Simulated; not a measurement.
# Run report: ZrWN2, geometry relaxation (part 1 of 2)

The run: geometry relaxation of ZrWN2 (20 atoms in the cell). Method and program: DFT PBE, scalar-relativistic, plane waves, PAW, no spin polarisation.

The structure was built on a prototype by a generator; it need not be a known phase. It belongs to a series of runs on one base structure; here: elements placed on the rock salt lattice at random, relaxed further on a centred mesh. Figures and captions count atoms from 1; the log counts them from 0 in places.

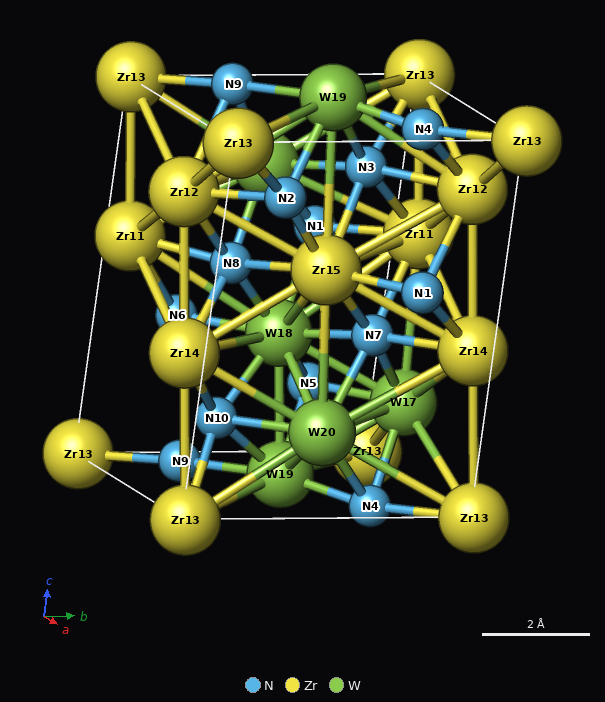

**Figure 1.** The input geometry (ball-and-stick view of the cell of the calculation, seen slightly off an axis; atoms are numbered from 1 in the order of the input). An atom can appear more than once, as a periodic image.

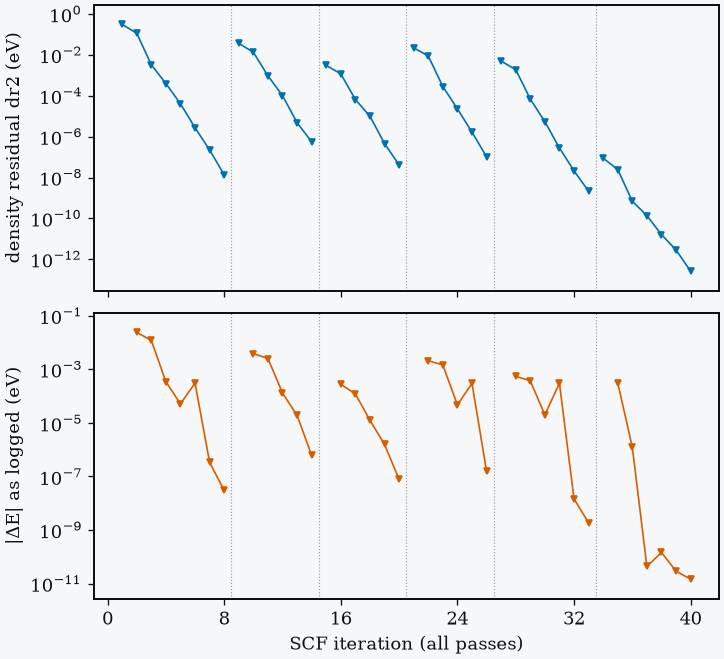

**Figure 2.** Convergence of the self-consistent field: density residual dr2 and size of the energy change against the SCF iteration. The dotted lines part the SCF passes of the relaxation: geometry steps, rejected trials and re-solves on a re-selected basis. The 6 passes take 6 to 8 iterations each, 40 in all.

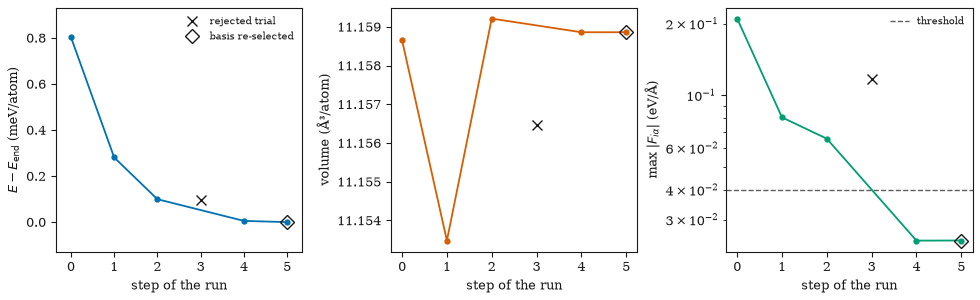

**Figure 3.** Progress of the relaxation, step by step (the first geometry is step 0 here and step 1 in the log).

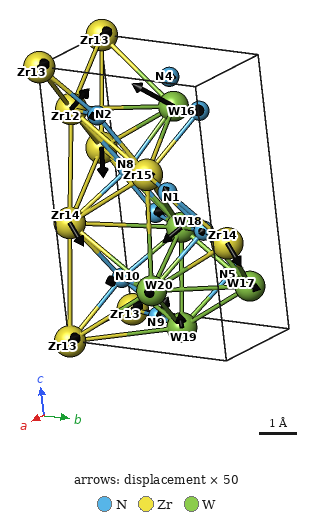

**Figure 4.** The starting structure with the displacements as black arrows, magnified 50 times (ball-and-stick view of the cell of the calculation, seen slightly off an axis). The atom that moves furthest relative to the cell is W16 (0.028 Å). Largest moves by element: W 0.028 Å, Zr 0.018 Å, N 0.015 Å. The drawn cell changes at constant volume: a 5.486 → 5.479 Å (−0.1 %), b 5.442 → 5.451 Å (+0.2 %), c 8.417 → 8.426 Å (+0.1 %), γ 69.7° → 69.6°. Distances before and after: Zr12–W16 2.921 → 2.879 Å, Zr11–W16 3.212 → 3.240 Å, Zr11–Zr13 3.097 → 3.122 Å, Zr12–Zr13 3.131 → 3.106 Å. The space group stays P1 (No. 1). Over 4 geometry steps the energy falls by 0.8 meV per atom. Largest force component: 0.21 eV/Å at the start, 0.024 eV/Å at the end. Pressure: −0.07 GPa at the start and −0.04 GPa at the end. The line search rejected the trial step at point 3 (counted from 0) and went back. A last SCF at the same geometry on a re-selected plane-wave basis shifts the energy by next to nothing (0.0 meV per atom). (Atoms are counted from 1 in the order of the input.)

The input and output of the run follow.

**Input file**
```yaml
crystal:
  lattice:
    - [2.2125106633, 2.2303021176, 4.4969373944]
    - [-2.1939528242, -2.1956131298, 4.470313981]
    - [6.7297633668, -4.5326716762, 2.2383867292]
  atoms:
    - { symbol: "N", position: [0.9781602573, 0.7330931481, 0.5924746991] }
    - { symbol: "N", position: [0.8280014011, 0.2728020846, 0.821184369] }
    - { symbol: "N", position: [0.3507293561, 0.7307308678, 0.816346067] }
    - { symbol: "N", position: [0.7686637007, 0.7401353704, 0.989808717] }
    - { symbol: "N", position: [0.1180541303, 0.7287553766, 0.2013917238] }
    - { symbol: "N", position: [0.0747976181, 0.2566728937, 0.3763658572] }
    - { symbol: "N", position: [0.5473554353, 0.7554262143, 0.4036807863] }
    - { symbol: "N", position: [0.4478469036, 0.269343825, 0.5810838589] }
    - { symbol: "N", position: [0.2433111364, 0.2699235613, 0.0197593639] }
    - { symbol: "N", position: [0.6208098621, 0.2242749159, 0.200780141] }
    - { symbol: Zr, position: [0.1953406965, 0.007906402, 0.6100069087] }
    - { symbol: Zr, position: [0.5952402444, 0.0114208782, 0.7981025213] }
    - { symbol: Zr, position: [0.0057427501, 0.010521204, 0.9986174907] }
    - { symbol: Zr, position: [0.8032245596, 0.0076282394, 0.406329299] }
    - { symbol: Zr, position: [0.7068837561, 0.4976593567, 0.6070024698] }
    - { symbol: W, position: [0.1258594171, 0.471309091, 0.7871389167] }
    - { symbol: W, position: [0.4059114513, 0.9526470911, 0.1995113064] }
    - { symbol: W, position: [0.3248698813, 0.5189802744, 0.3724371847] }
    - { symbol: W, position: [0.4965069917, 0.5232186008, 0.0275187175] }
    - { symbol: W, position: [0.8498086221, 0.5051822851, 0.201191799] }
  symmetry: { detect: false }
basis:
  ecutwfc: 420
kpoints:
  mp_grid: { grid: [4, 4, 3] }
hamiltonian:
  xc: pbe
scf:
  occupations: { method: gaussian, width: 0.1 }
  lower_state_search: "off"
output:
  forces: true
  stress: true
  eigenvalues: true
relax:
  adjacent_minimum: "off"
  f_tol: 0.04
  max_steps: 25
  cell: { stress_tol: 0.3 }
```

Launch command:
```bash
dft run input.yaml --threads 4 --pin off --max-ram 9216MiB --backend cpu --events-out ev --progress --plain --runs-dir out
```

**The program's output**
```
Engine: dft, aarch64-unknown-linux-gnu
Pseudopotentials: kind: paw
Pseudopotential: N, paw, valence charge 5, recommended cutoff 420 eV (normal), N.paw
Pseudopotential: Zr, paw, valence charge 12, recommended cutoff 420 eV (normal), Zr.paw
Pseudopotential: W, paw, valence charge 14, recommended cutoff 420 eV (normal), W.paw
Functional definition: PBE
  parameter kappa = 0.804
  parameter beta = 0.06672455060314922
  exchange = pbe_x(kappa = kappa, mu = beta*pi^2/3)
  correlation = pbe_c(beta = beta)
Crystal: 20 atoms, lattice volume = 223.173 Å³
Basis set: ecut = 420 eV, 4347 PW (Γ), exchange–correlation on 80×80×120 points (8 copies of the dense FFT grid, shifted against one another)
Bands: 110, of which v1, the nominal top of the filled ones, is band 90 counted from 1 (89 counted from 0)
Symmetry: 1 space group operations
k-points: 26 of 48 (time reversal used)
Non-local potential: N, projectors of the file, l = 0: 2, l = 1: 2, l = 2: 1
Non-local potential: Zr, projectors of the file, l = 0: 3, l = 1: 2, l = 2: 2, l = 3: 2
Non-local potential: W, projectors of the file, l = 0: 3, l = 1: 2, l = 2: 2, l = 3: 1
PAW form: soft (Blöchl's): semilocal exchange-correlation on the pseudo side does not see the compensation charge
PAW one-centre angular grid: N, 110 points (default); XC on 64 Gauss nodes
PAW one-centre angular grid: Zr, 590 points (default); XC on 64 Gauss nodes
PAW one-centre angular grid: W, 590 points (default); XC on 64 Gauss nodes
Initial density: superposition of atomic densities (neutral atoms: chi_scale 0, normalization atom), corrected by the library's trained network
Initial wavefunctions: pseudopotential atomic-orbital guess
Functional: x = pbe(κ = 0.804, μ = 0.2195149727645171), c = pbe(β = 0.06672455060314922)
SCF iter   1: F=—  HF=-76700.356560 eV  |F-HF|=—  |Δ(HF+E_count)|=         —  Δρ=9.33e-3  dr2=3.13e-1  ethr=1.77e-3  ⟨swp⟩=4.3  Hψ=10781  notcnv=0
preconditioner: auto → Kerker (q_TF=auto, 2.632 Å⁻¹)  [metal: Δε(μ)=0.032 eV  Ē_g=8.984 eV  σ=0.100 eV  W_gap=0.18  n_scr=74 (ndim 8)  ℏωp=24.9 eV  f_vac=0.000  D(μ)=5.72/eV (n_scr^D=34)]
SCF iter   2: F=—  HF=-76700.332521 eV  |F-HF|=—  |Δ(HF+E_count)|=   2.40e-2  Δρ=5.28e-3  dr2=1.15e-1  ethr=1.74e-4  ⟨swp⟩=1.0  Hψ=3302  notcnv=0
SCF iter   3: F=—  HF=-76700.320410 eV  |F-HF|=—  |Δ(HF+E_count)|=   1.21e-2  Δρ=7.22e-4  dr2=3.30e-3  ethr=6.39e-5  ⟨swp⟩=2.1  Hψ=3247  notcnv=0
SCF iter   4: F=—  HF=-76700.320064 eV  |F-HF|=—  |Δ(HF+E_count)|=   3.47e-4  Δρ=2.71e-4  dr2=4.00e-4  ethr=1.83e-6  ⟨swp⟩=2.0  Hψ=3459  notcnv=0
SCF iter   5: F=—  HF=-76700.320012 eV  |F-HF|=—  |Δ(HF+E_count)|=   5.15e-5  Δρ=7.63e-5  dr2=4.08e-5  ethr=2.22e-7  ⟨swp⟩=2.5  Hψ=4115  notcnv=0
SCF iter   6: F=—  HF=-76700.320318 eV  |F-HF|=—  |Δ(HF+E_count)|=   3.06e-4  Δρ=2.46e-5  dr2=2.73e-6  ethr=2.27e-8  ⟨swp⟩=2.1  Hψ=3675  notcnv=0  defer=15
SCF iter   7: F=—  HF=-76700.320318 eV  |F-HF|=—  |Δ(HF+E_count)|=   3.39e-7  Δρ=7.38e-6  dr2=2.23e-7  ethr=1.52e-9  ⟨swp⟩=2.0  Hψ=3783  notcnv=0  defer=15
SCF iter   8: F=-76700.320318 eV  HF=-76700.320318 eV  |F-HF|=8.43e-9  |Δ(HF+E_count)|=   3.01e-8  Δρ=1.95e-6  dr2=1.35e-8  ethr=5.56e-11  ⟨swp⟩=10.7  Hψ=11835  notcnv=0
SCF 1 converged in 8 iterations: F = -76700.320318 eV  dr2 = 1.35e-8
  greatest PAW one-centre occupation: 1.000 electrons in one spin orbital (limit 2), on the W atom at site 18 (counted from 0), in its partial waves of l = 0
relax step   1: F+E_penalty+E_count = -76700.32031785 eV  Δ(F+E_penalty+E_count) = +0.000e0 eV  max|allowed force component| = 2.099e-1 eV/Å  Δτ_max = 0.0000 Å  P = -0.067 GPa  Ω = 223.173 Å³  (8 SCF iters, dr2 threshold 1.00e-7 eV, accepted)
Crystal: 20 atoms, lattice volume = 223.070 Å³
Basis set: ecut = 420 eV, 4355 PW (Γ), exchange–correlation on 80×80×120 points (8 copies of the dense FFT grid, shifted against one another)
Initial density: handed on by an earlier stage of this run
Initial wavefunctions: those handed on with the density
iter 1 solved again at ethr=1.99e-5 eV; its pass at ethr=3.10e-3 eV (dr2=3.59e-2 eV) is discarded
SCF iter   1: F=—  HF=-76700.337078 eV  |F-HF|=—  |Δ(HF+E_count)|=         —  Δρ=2.95e-3  dr2=3.70e-2  ethr=1.99e-5  ⟨swp⟩=1.4  Hψ=12910  notcnv=0
preconditioner: auto → Kerker (q_TF=auto, 2.632 Å⁻¹)  [metal: Δε(μ)=0.028 eV  Ē_g=8.989 eV  σ=0.100 eV  W_gap=0.16  n_scr=74 (ndim 8)  ℏωp=24.9 eV  f_vac=0.000  D(μ)=5.96/eV (n_scr^D=34)]
SCF iter   2: F=—  HF=-76700.333201 eV  |F-HF|=—  |Δ(HF+E_count)|=   3.88e-3  Δρ=1.61e-3  dr2=1.36e-2  ethr=1.99e-5  ⟨swp⟩=1.0  Hψ=2860  notcnv=0
SCF iter   3: F=—  HF=-76700.330661 eV  |F-HF|=—  |Δ(HF+E_count)|=   2.54e-3  Δρ=3.39e-4  dr2=9.53e-4  ethr=7.53e-6  ⟨swp⟩=2.2  Hψ=3456  notcnv=0
SCF iter   4: F=—  HF=-76700.330792 eV  |F-HF|=—  |Δ(HF+E_count)|=   1.31e-4  Δρ=1.49e-4  dr2=1.03e-4  ethr=5.29e-7  ⟨swp⟩=2.0  Hψ=3560  notcnv=0
SCF iter   5: F=—  HF=-76700.330773 eV  |F-HF|=—  |Δ(HF+E_count)|=   1.91e-5  Δρ=3.41e-5  dr2=4.83e-6  ethr=5.74e-8  ⟨swp⟩=2.0  Hψ=3900  notcnv=0
SCF iter   6: F=-76700.330772 eV  HF=-76700.330772 eV  |F-HF|=4.56e-7  |Δ(HF+E_count)|=   6.19e-7  Δρ=9.04e-6  dr2=5.56e-7  ethr=1.11e-9  ⟨swp⟩=7.4  Hψ=11452  notcnv=0
SCF 2 converged in 6 iterations: F = -76700.330772 eV  dr2 = 5.56e-7
relax step   2: F+E_penalty+E_count = -76700.33077176 eV  Δ(F+E_penalty+E_count) = -1.045e-2 eV  max|allowed force component| = 8.067e-2 eV/Å  Δτ_max = 0.0213 Å  P = +0.176 GPa  Ω = 223.070 Å³  energy of the carried Pulay correction = +2.834e-4 eV  (6 SCF iters, dr2 threshold 2.00e-6 eV, accepted)
Crystal: 20 atoms, lattice volume = 223.184 Å³
Basis set: ecut = 420 eV, 4345 PW (Γ), exchange–correlation on 80×80×120 points (8 copies of the dense FFT grid, shifted against one another)
iter 1 solved again at ethr=1.63e-6 eV; its pass at ethr=3.10e-3 eV (dr2=2.94e-3 eV) is discarded
SCF iter   1: F=—  HF=-76700.334570 eV  |F-HF|=—  |Δ(HF+E_count)|=         —  Δρ=7.88e-4  dr2=3.05e-3  ethr=1.63e-6  ⟨swp⟩=2.3  Hψ=12700  notcnv=0
preconditioner: auto → Kerker (q_TF=auto, 2.632 Å⁻¹)  [metal: Δε(μ)=0.066 eV  Ē_g=8.988 eV  σ=0.100 eV  W_gap=0.35  n_scr=74 (ndim 8)  ℏωp=24.9 eV  f_vac=0.000  D(μ)=5.97/eV (n_scr^D=34)]
SCF iter   2: F=—  HF=-76700.334293 eV  |F-HF|=—  |Δ(HF+E_count)|=   2.77e-4  Δρ=4.40e-4  dr2=1.19e-3  ethr=1.63e-6  ⟨swp⟩=1.0  Hψ=2860  notcnv=0
SCF iter   3: F=—  HF=-76700.334414 eV  |F-HF|=—  |Δ(HF+E_count)|=   1.21e-4  Δρ=8.37e-5  dr2=6.58e-5  ethr=6.60e-7  ⟨swp⟩=2.0  Hψ=3033  notcnv=0
SCF iter   4: F=—  HF=-76700.334401 eV  |F-HF|=—  |Δ(HF+E_count)|=   1.25e-5  Δρ=4.01e-5  dr2=1.00e-5  ethr=3.66e-8  ⟨swp⟩=2.0  Hψ=3587  notcnv=0
iter 5 did not close the SCF: its close was put off for the readings that it lacked (scf_convergence_deferred on its scf_iter line)
SCF iter   5: F=-76700.334399 eV  HF=-76700.334400 eV  |F-HF|=2.58e-7  |Δ(HF+E_count)|=   1.58e-6  Δρ=1.23e-5  dr2=4.61e-7  ethr=5.56e-9  ⟨swp⟩=2.0  Hψ=4016  notcnv=0
SCF iter   6: F=-76700.334400 eV  HF=-76700.334400 eV  |F-HF|=3.01e-8  |Δ(HF+E_count)|=   7.77e-8  Δρ=2.83e-6  dr2=4.13e-8  ethr=2.56e-10  ⟨swp⟩=3.4  Hψ=10026  notcnv=0
SCF 3 converged in 6 iterations: F = -76700.334400 eV  dr2 = 4.13e-8
relax step   3: F+E_penalty+E_count = -76700.33439959 eV  Δ(F+E_penalty+E_count) = -3.628e-3 eV  max|allowed force component| = 6.564e-2 eV/Å  Δτ_max = 0.0045 Å  P = +0.005 GPa  Ω = 223.184 Å³  energy of the carried Pulay correction = -3.081e-5 eV  (6 SCF iters, dr2 threshold 1.76e-6 eV, accepted)
Crystal: 20 atoms, lattice volume = 223.129 Å³
iter 1 solved again at ethr=1.29e-5 eV; its pass at ethr=3.10e-3 eV (dr2=2.32e-2 eV) is discarded
SCF iter   1: F=—  HF=-76700.337731 eV  |F-HF|=—  |Δ(HF+E_count)|=         —  Δρ=2.17e-3  dr2=2.23e-2  ethr=1.29e-5  ⟨swp⟩=1.7  Hψ=10500  notcnv=0
preconditioner: auto → Kerker (q_TF=auto, 2.632 Å⁻¹)  [metal: Δε(μ)=0.039 eV  Ē_g=8.986 eV  σ=0.100 eV  W_gap=0.21  n_scr=74 (ndim 8)  ℏωp=24.9 eV  f_vac=0.000  D(μ)=6.26/eV (n_scr^D=34)]
SCF iter   2: F=—  HF=-76700.335631 eV  |F-HF|=—  |Δ(HF+E_count)|=   2.10e-3  Δρ=1.25e-3  dr2=8.93e-3  ethr=1.24e-5  ⟨swp⟩=1.0  Hψ=2860  notcnv=0
SCF iter   3: F=—  HF=-76700.334174 eV  |F-HF|=—  |Δ(HF+E_count)|=   1.46e-3  Δρ=2.12e-4  dr2=2.85e-4  ethr=4.96e-6  ⟨swp⟩=3.0  Hψ=4511  notcnv=0
SCF iter   4: F=—  HF=-76700.334127 eV  |F-HF|=—  |Δ(HF+E_count)|=   4.69e-5  Δρ=8.09e-5  dr2=2.30e-5  ethr=1.58e-7  ⟨swp⟩=2.2  Hψ=3611  notcnv=0
SCF iter   5: F=—  HF=-76700.334429 eV  |F-HF|=—  |Δ(HF+E_count)|=   3.02e-4  Δρ=1.84e-5  dr2=1.66e-6  ethr=1.28e-8  ⟨swp⟩=2.0  Hψ=4030  notcnv=0
SCF iter   6: F=-76700.334428 eV  HF=-76700.334428 eV  |F-HF|=7.18e-8  |Δ(HF+E_count)|=   1.58e-7  Δρ=4.49e-6  dr2=1.04e-7  ethr=1.50e-10  ⟨swp⟩=7.7  Hψ=11448  notcnv=0
SCF 4 converged in 6 iterations: F = -76700.334428 eV  dr2 = 1.04e-7
relax step   4: F+E_penalty+E_count = -76700.33442828 eV  Δ(F+E_penalty+E_count) = -2.869e-5 eV  max|allowed force component| = 1.170e-1 eV/Å  Δτ_max = 0.0206 Å  P = +0.057 GPa  Ω = 223.129 Å³  energy of the carried Pulay correction = +1.202e-4 eV  (6 SCF iters, dr2 threshold 2.69e-7 eV, rejected (line search))
Crystal: 20 atoms, lattice volume = 223.177 Å³
iter 1 solved again at ethr=2.89e-6 eV; its pass at ethr=3.10e-3 eV (dr2=5.20e-3 eV) is discarded
SCF iter   1: F=—  HF=-76700.336922 eV  |F-HF|=—  |Δ(HF+E_count)|=         —  Δρ=1.15e-3  dr2=5.01e-3  ethr=2.89e-6  ⟨swp⟩=2.0  Hψ=10978  notcnv=0
preconditioner: auto → Kerker (q_TF=auto, 2.632 Å⁻¹)  [metal: Δε(μ)=0.070 eV  Ē_g=8.986 eV  σ=0.100 eV  W_gap=0.37  n_scr=74 (ndim 8)  ℏωp=24.9 eV  f_vac=0.000  D(μ)=6.06/eV (n_scr^D=34)]
SCF iter   2: F=—  HF=-76700.336371 eV  |F-HF|=—  |Δ(HF+E_count)|=   5.51e-4  Δρ=6.56e-4  dr2=1.91e-3  ethr=2.78e-6  ⟨swp⟩=1.0  Hψ=2860  notcnv=0
SCF iter   3: F=—  HF=-76700.335998 eV  |F-HF|=—  |Δ(HF+E_count)|=   3.74e-4  Δρ=1.12e-4  dr2=6.92e-5  ethr=1.06e-6  ⟨swp⟩=2.7  Hψ=4351  notcnv=0
SCF iter   4: F=—  HF=-76700.335978 eV  |F-HF|=—  |Δ(HF+E_count)|=   1.99e-5  Δρ=4.44e-5  dr2=5.40e-6  ethr=3.84e-8  ⟨swp⟩=2.0  Hψ=3741  notcnv=0
SCF iter   5: F=—  HF=-76700.336282 eV  |F-HF|=—  |Δ(HF+E_count)|=   3.04e-4  Δρ=8.90e-6  dr2=2.79e-7  ethr=3.00e-9  ⟨swp⟩=2.0  Hψ=4114  notcnv=0
SCF iter   6: F=—  HF=-76700.336282 eV  |F-HF|=—  |Δ(HF+E_count)|=   1.45e-8  Δρ=2.20e-6  dr2=2.12e-8  ethr=1.55e-10  ⟨swp⟩=2.1  Hψ=3886  notcnv=0
SCF iter   7: F=-76700.336282 eV  HF=-76700.336282 eV  |F-HF|=1.59e-9  |Δ(HF+E_count)|=   1.85e-9  Δρ=7.10e-7  dr2=2.14e-9  ethr=4.00e-12  ⟨swp⟩=6.1  Hψ=10292  notcnv=0
SCF 5 converged in 7 iterations: F = -76700.336282 eV  dr2 = 2.14e-9
relax step   5: F+E_penalty+E_count = -76700.33628197 eV  Δ(F+E_penalty+E_count) = -1.882e-3 eV  max|allowed force component| = 2.447e-2 eV/Å  Δτ_max = 0.0101 Å  P = -0.042 GPa  Ω = 223.177 Å³  energy of the carried Pulay correction = -1.144e-5 eV  (7 SCF iters, accepted)
Initial wavefunctions: pseudopotential atomic-orbital guess (no wavefunctions were taken with the density)
iter 1 solved again at ethr=8.21e-8 eV; its pass at ethr=3.10e-3 eV (dr2=1.48e-4 eV) is discarded
SCF iter   1: F=—  HF=-76700.336073 eV  |F-HF|=—  |Δ(HF+E_count)|=         —  Δρ=3.05e-5  dr2=8.86e-8  ethr=8.21e-8  ⟨swp⟩=3.1  Hψ=18981  notcnv=0
preconditioner: auto → Kerker (q_TF=auto, 2.632 Å⁻¹)  [metal: Δε(μ)=0.066 eV  Ē_g=8.986 eV  σ=0.100 eV  W_gap=0.35  n_scr=74 (ndim 8)  ℏωp=24.9 eV  f_vac=0.000  D(μ)=6.08/eV (n_scr^D=34)]
SCF iter   2: F=—  HF=-76700.336387 eV  |F-HF|=—  |Δ(HF+E_count)|=   3.13e-4  Δρ=1.57e-5  dr2=2.45e-8  ethr=4.92e-11  ⟨swp⟩=3.0  Hψ=5948  notcnv=0
iter 3 did not close the SCF: its close was put off for the readings that it lacked (scf_convergence_deferred on its scf_iter line)
SCF iter   3: F=-76700.336388 eV  HF=-76700.336388 eV  |F-HF|=2.18e-10  |Δ(HF+E_count)|=   1.24e-6  Δρ=6.75e-7  dr2=6.92e-10  ethr=1.36e-11  ⟨swp⟩=2.0  Hψ=4158  notcnv=0
iter 4 did not close the SCF: its close was put off for the readings that it lacked (scf_convergence_deferred on its scf_iter line)
SCF iter   4: F=-76700.336388 eV  HF=-76700.336388 eV  |F-HF|=5.82e-11  |Δ(HF+E_count)|=  4.37e-11  Δρ=2.73e-7  dr2=1.36e-10  ethr=1.00e-12  ⟨swp⟩=1.0  Hψ=2860  notcnv=0
iter 5 did not close the SCF: its close was put off for the readings that it lacked (scf_convergence_deferred on its scf_iter line)
SCF iter   5: F=-76700.336388 eV  HF=-76700.336388 eV  |F-HF|=2.91e-11  |Δ(HF+E_count)|=  1.46e-10  Δρ=4.96e-8  dr2=1.60e-11  ethr=1.00e-12  ⟨swp⟩=1.0  Hψ=2860  notcnv=0
iter 6 did not close the SCF: its close was put off for the readings that it lacked (scf_convergence_deferred on its scf_iter line)
SCF iter   6: F=-76700.336388 eV  HF=-76700.336388 eV  |F-HF|=1.46e-11  |Δ(HF+E_count)|=  2.91e-11  Δρ=3.73e-8  dr2=2.83e-12  ethr=1.00e-12  ⟨swp⟩=1.0  Hψ=2860  notcnv=0
SCF iter   7: F=-76700.336388 eV  HF=-76700.336388 eV  |F-HF|=0.00e0  |Δ(HF+E_count)|=  1.46e-11  Δρ=9.39e-9  dr2=2.59e-13  ethr=1.00e-12  ⟨swp⟩=2.1  Hψ=6501  notcnv=0
SCF 6 converged in 7 iterations: F = -76700.336388 eV  dr2 = 2.59e-13
```

The PBE cell relaxation behind this (20 atoms in its input) took 2.5 min of wall time on 4 threads of Arm Neoverse V1, with a peak memory of 1.1 GiB. The host was shared, so the time is rough. The program was a development build.
